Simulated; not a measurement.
## Run report: Al₂Pd, single-point calculation

Al₂Pd (C2/m, 6 atoms in the cell), computed with DFT, r2SCAN, plane waves, PAW, Ueff = 2 eV on Pd d, no spin polarisation.

The structure was made by a generator, so it may or may not be a known phase. Figures and captions count atoms from 1; the log counts them from 0 in places.

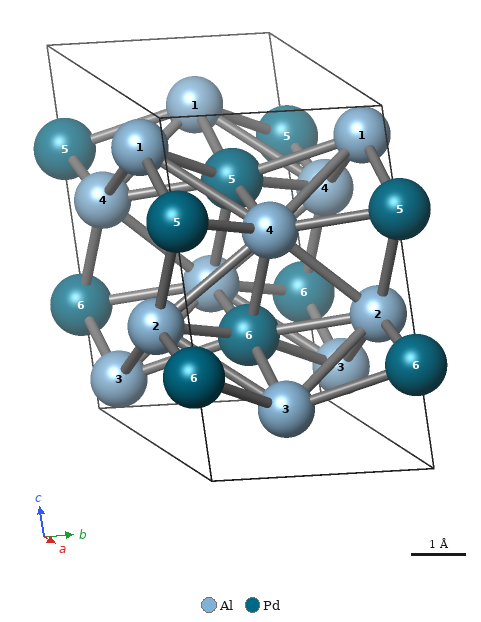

Fig. 1: The input geometry (ball-and-stick view of the cell 2 times as large as that of the calculation, set on its symmetry axes, seen slightly off an axis; atoms are numbered from 1 in the order of the input).

### Input
```yaml
crystal:
  lattice:
    - [3.7011979792, -2.1639024917, 0.012023692]
    - [3.7011979792, 2.1639024917, 0.012023692]
    - [-3.4479630573, 0.0, 6.2559056813]
  atoms:
    - { symbol: Al, position: [0.7651077576, 0.7651077576, 0.8723033841] }
    - { symbol: Al, position: [0.6727190368, 0.6727190368, 0.3607299083] }
    - { symbol: Al, position: [0.2348922424, 0.2348922424, 0.1276966159] }
    - { symbol: Al, position: [0.3272809632, 0.3272809632, 0.6392700917] }
    - { symbol: Pd, position: [0.0284423082, 0.0284423082, 0.7203472101] }
    - { symbol: Pd, position: [0.9715576918, 0.9715576918, 0.2796527899] }
basis:
  ecutwfc: 500
kpoints:
  mp_grid: { grid: [10, 10, 6], shift: [0.5, 0.5, 0.5] }
hamiltonian:
  xc: r2scan
  hubbard: { sites: [{ species: Pd, l: d, u_eff: 2.0 }], double_counting: fll }
scf:
  occupations: { method: gaussian, width: 0.1 }
output:
  forces: true
  eigenvalues: true
  stress: true
```

Machine: 1 thread of AMD EPYC (Zen 5), 192 GiB of memory available, shared host.

Launch command:
```bash
dft run input.yaml --threads 1 --pin off --max-ram 2560MiB --backend cpu --events-out ev --progress --plain --runs-dir out
```

### Log
```
Al: projections on atomic orbitals take those of the free atom [Ne] 3s2 3p1, of charge +0.00 (hamiltonian.pseudopotentials.projection_atoms); the dataset's partial waves leave at most 3.3e-8 of an orbital's norm unspanned inside its sphere
Pd: projections on atomic orbitals take those of the free atom [Ar 3d10] 4s2 4p6 4d10, of charge +0.00 (hamiltonian.pseudopotentials.projection_atoms); the dataset's partial waves leave at most 1.0e-5 of an orbital's norm unspanned inside its sphere
Engine: dft, x86_64-unknown-linux-gnu
Pseudopotentials: kind: paw
Pseudopotential: Al, paw, valence charge 3, recommended cutoff 500 eV (meta_gga), Al.paw
Pseudopotential: Pd, paw, valence charge 18, recommended cutoff 500 eV (meta_gga), Pd.paw
Functional definition: r2SCAN
  parameter k0 = 0.174
  parameter k1 = 0.065
  parameter a1 = 4.9479
  exchange = r2scan_x(k0 = k0, k1 = k1, a1 = a1)
  correlation = r2scan_c
Crystal: 6 atoms, lattice volume = 100.387 Å³
Basis set: ecut = 500 eV, 2541 PW (Γ), exchange–correlation on 128×128×216 points (64 copies of the dense FFT grid, shifted against one another)
Bands: 30, of which v1, the nominal top of the filled ones, is band 24 counted from 1 (23 counted from 0)
Symmetry: 4 space group operations
Space group: C2/m (ITA 12), of the structure as read, at distance tolerance 4.6e-5 Å
k-points: 165 of 600
Non-local potential: Al, projectors of the file, l = 0: 2, l = 1: 2, l = 2: 1
Non-local potential: Pd, projectors of the file, l = 0: 2, l = 1: 2, l = 2: 2, l = 3: 1
PAW form: soft (Blöchl's): semilocal exchange-correlation on the pseudo side does not see the compensation charge
PAW frozen core: Al, regenerated for the run's functional (the file was generated under x = pbe(κ = 0.804, μ = 0.2195149727645171), c = pbe(β = 0.06672455060314922))
PAW frozen core: Pd, regenerated for the run's functional (the file was generated under x = pbe(κ = 0.804, μ = 0.2195149727645171), c = pbe(β = 0.06672455060314922))
PAW one-centre angular grid: Al, 302 points (default); XC on 160 Gauss nodes
PAW one-centre angular grid: Pd, 590 points (default); XC on 160 Gauss nodes
Initial density: superposition of atomic densities (chi_scale 0.1, normalization cell, long waves of neutral atoms under a Hubbard term (reshape's long-wave potential 0.02 eV rms, cloud 2.60 Å wide))
Initial wavefunctions: pseudopotential atomic-orbital guess
Functional: x = r2scan, c = r2scan; τ floored in thin density (d = 2e-4 eV/Å³)
SCF iter   1: F=—  HF=-16141.653796 eV  |F-HF|=—  |Δ(HF+E_count)|=         —  Δρ=1.64e-1  dr2=3.78e1  dr2_τ=9.94e-1  ethr=3.10e-3  ⟨swp⟩=6.7  Hψ=22948  notcnv=0  defer=6
preconditioner: auto → Kerker (q_TF=auto, 2.413 Å⁻¹)  [metal: Δε(μ)=0.008 eV  Ē_g=6.960 eV  σ=0.100 eV  W_gap=0.05  n_scr=26 (ndim 8)  ℏωp=21.0 eV  f_vac=0.000  D(μ)=2.08/eV (n_scr^D=14)]
SCF iter   2: F=—  HF=-16135.531486 eV  |F-HF|=—  |Δ(HF+E_count)|=    6.12e0  Δρ=4.33e-2  dr2=9.77e-1  dr2_τ=1.03e0  ethr=3.10e-3  ⟨swp⟩=3.9  Hψ=13726  notcnv=0  defer=239
SCF iter   3: F=—  HF=-16135.720554 eV  |F-HF|=—  |Δ(HF+E_count)|=   1.89e-1  Δρ=1.99e-2  dr2=2.22e-1  dr2_τ=1.33e-2  ethr=2.04e-3  ⟨swp⟩=3.0  Hψ=10753  notcnv=0  defer=243
SCF iter   4: F=—  HF=-16135.791274 eV  |F-HF|=—  |Δ(HF+E_count)|=   7.07e-2  Δρ=3.55e-3  dr2=1.20e-2  dr2_τ=5.50e-4  ethr=4.62e-4  ⟨swp⟩=3.0  Hψ=9248  notcnv=0  defer=243
SCF iter   5: F=—  HF=-16135.794098 eV  |F-HF|=—  |Δ(HF+E_count)|=   2.82e-3  Δρ=8.90e-4  dr2=6.88e-4  dr2_τ=3.15e-5  ethr=2.50e-5  ⟨swp⟩=2.1  Hψ=7245  notcnv=0  defer=243
SCF iter   6: F=—  HF=-16135.794278 eV  |F-HF|=—  |Δ(HF+E_count)|=   1.80e-4  Δρ=1.88e-4  dr2=7.16e-5  dr2_τ=1.31e-6  ethr=1.43e-6  ⟨swp⟩=2.0  Hψ=7334  notcnv=0  defer=243
SCF iter   7: F=—  HF=-16135.794287 eV  |F-HF|=—  |Δ(HF+E_count)|=   9.28e-6  Δρ=5.55e-5  dr2=5.62e-6  dr2_τ=1.01e-7  ethr=1.49e-7  ⟨swp⟩=2.0  Hψ=7453  notcnv=0  defer=243
SCF iter   8: F=—  HF=-16135.794288 eV  |F-HF|=—  |Δ(HF+E_count)|=   9.53e-7  Δρ=2.03e-5  dr2=5.36e-7  dr2_τ=3.73e-8  ethr=1.17e-8  ⟨swp⟩=2.0  Hψ=7344  notcnv=0  defer=243
SCF iter   9: F=-16135.794288 eV  HF=-16135.794288 eV  |F-HF|=8.83e-9  |Δ(HF+E_count)|=   4.16e-8  Δρ=5.46e-6  dr2=3.43e-8  dr2_τ=3.52e-9  ethr=2.08e-10  ⟨swp⟩=11.0  Hψ=22348  notcnv=0
SCF 1 converged in 9 iterations: F = -16135.794288 eV  dr2 = 3.43e-8
  greatest PAW one-centre occupation: 1.003 electrons in one spin orbital (limit 2), on the Pd atom at site 5 (counted from 0), in its partial waves of l = 0
SCF converged after 9 iterations
Free energy (F): -16135.794288 eV
Harris-Foulkes:  -16135.794288 eV  (|F-HF|=8.83e-9)
Internal energy: -16135.784881 eV  (E = F + TS)
E sigma→0 (E₀):  -16135.789585 eV
Entropy (-TS):   -0.009407 eV (-1.568 meV/atom)
Fermi energy:    10.757536 eV
--- Per-component energies (eV) ---
  E_band       = -604.975991
  E_kinetic    = 1125.681132
  E_local      = -6148.001605  (includes V_loc(G=0)·N_el)
  E_nonlocal   = 467.644051
  E_hartree    = 2614.349284
  E_xc         = -470.050192
  E_vxc        = -596.314272  (∫ρ·V_xc dr)
  E_hubbard    = 1.154956  (on-site DFT+U / exact-exchange correction)
  E_vhub       = -16.450390  (the Hubbard potential's part of the band-sum identity)
  E_paw        = -9435.125990  (= ΣΔE_a)
  E_vpaw       = -707.521605  (= ΣTr[D̂ρ^β])
  E_aug_tail   = 0.000214  (compensation charges beyond the density's cutoff)
  E_vtau       = 41.276726  (kinetic-family band-sum trace: ∫τ·v_τ [+ j·A + Jᵃ·Aᵃ] dr)
  E_ewald      = -4290.292125
  E_core_change = -1.144605  (= ΣΔE_core)
  E_smearing   = -0.009407  (= −TS)
  E_closure    = 0.000000  (closes the sum)
  Σ components = -16135.794288   (vs F -16135.794288, Δ=0.00e0)
--- Forces (eV/Å), atoms counted from 1 ---
  atom   1  Al    -0.01962855     0.00000000     0.03675351
  atom   2  Al     0.06178386    -0.00000000     0.00705915
  atom   3  Al     0.01962855    -0.00000000    -0.03675351
  atom   4  Al    -0.06178386     0.00000000    -0.00705915
  atom   5  Pd    -0.02598941     0.00000000     0.07021752
  atom   6  Pd     0.02598941    -0.00000000    -0.07021752
  max |Σ_I F_I| component: 1.39e-17 eV/Å
--- Stress (GPa, compression-positive) ---
       -2.538160       0.000000      -0.313659
        0.000000      -2.841463      -0.000000
       -0.313670      -0.000000      -2.153811
  P = ⅓ Tr σ = -2.5111 GPa (-25.111 kbar)
--- Band table (eV; the first three rows and the last of 165) ---
  k-point 0: bands = ["-76.5538", "-76.5504", "-41.5050", "-41.5005", "-41.4497", "-41.4454", "-41.4263", "-41.3751", "0.6275", "3.0768", "4.6302", "5.0794", "5.3065", "5.4776", "5.6316", "5.9927", "6.1996", "6.2079", "6.4731", "6.7304", "8.0876", "12.0284", "12.1133", "12.6999", "12.7264", "13.8465", "14.2171", "14.6726", "14.8968", "15.0330"]
  k-point 1: bands = ["-76.5538", "-76.5504", "-41.5051", "-41.5004", "-41.4497", "-41.4453", "-41.4258", "-41.3755", "0.9074", "2.3862", "4.8080", "5.1291", "5.2904", "5.5109", "5.6344", "5.8959", "6.0908", "6.2469", "6.5315", "6.7695", "8.9580", "11.9630", "12.0280", "12.6741", "12.6761", "13.4484", "13.9046", "14.5221", "14.7317", "15.0420"]
  k-point 2: bands = ["-76.5538", "-76.5504", "-41.5052", "-41.5004", "-41.4498", "-41.4453", "-41.4255", "-41.3759", "1.3537", "1.7220", "4.9317", "5.1718", "5.2871", "5.5662", "5.6091", "5.8025", "6.0619", "6.3178", "6.4157", "6.7687", "9.9723", "11.3341", "11.7720", "12.6567", "12.9820", "13.3054", "13.5053", "14.4314", "15.1024", "15.3173"]
  k-point 164: bands = ["-76.5538", "-76.5504", "-41.5067", "-41.5014", "-41.4502", "-41.4457", "-41.4257", "-41.3757", "3.0409", "3.3439", "4.7313", "4.8439", "5.0641", "5.7751", "5.9186", "6.0780", "6.2913", "6.3125", "6.5529", "6.6686", "7.5889", "8.0813", "9.0790", "9.4776", "10.0726", "11.2178", "13.3447", "13.7456", "16.1350", "17.3061"]
Occupation matrices written to [file]
```

### Key numbers

| quantity | value |
| --- | --- |
| outcome | converged |
| space group (tolerance 0.01 Å) | C2/m (12) |
| electrons treated | 48 |
| free energy | −16135.7943 eV |
| Fermi energy | 10.758 eV |
| gap on the k-point mesh | none (metallic) |
| pressure | −2.51 GPa |
| largest force (length of the vector) | 0.075 eV/Å |
| wall time | 32 s |
| peak memory | 1.4 GiB |

### Remarks

Settings chosen away from the usual ones: kpoints.mp_grid.shift set to [0.5, 0.5, 0.5]; hamiltonian.hubbard set to {"sites": [{"species": "Pd", "l": "d", "u_eff": 2.0}], "double_counting": "fll"}.
